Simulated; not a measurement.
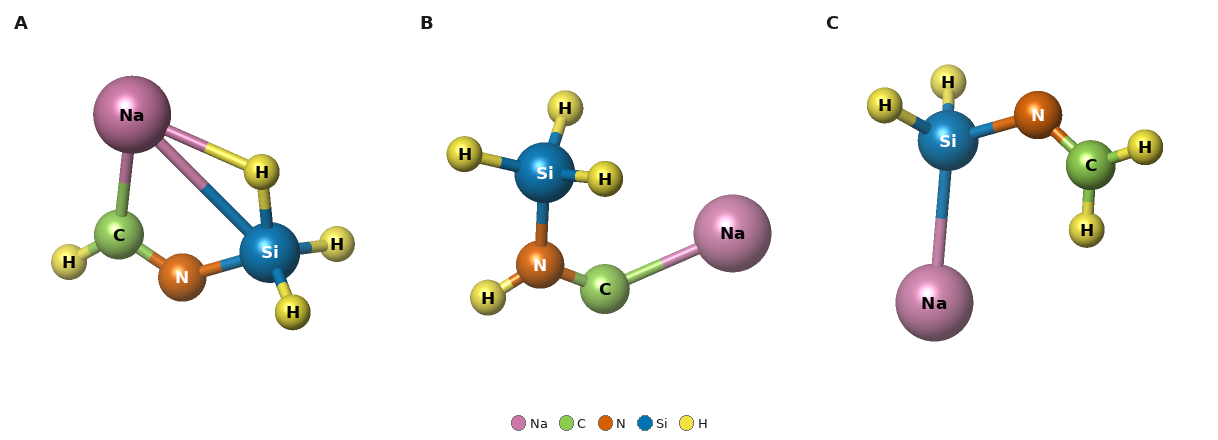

3 stationary structures of one formula. Geometries: PBE0-D4/def2-TZVP. Electronic energies: RHF-CCSD(T) (frozen core)/def2-TZVPP, without zero-point energy. No frequency run is at hand to confirm each as a minimum. Each is one conformer, not always the lowest.

> Rank them by energy, lowest first.

C is lowest (Cs); A lies 8.6 kcal/mol above it (Cs), B lies 49.6 kcal/mol above it (Cs).

Run times: 3 timed runs behind this (CCSD(T)/def2-TZVPP; inputs of 8 atoms) took 22 to 27 s of wall time each, on 2 threads of Intel Xeon 6975P-C. The hosts were shared, so the times are rough. The program was a development build.
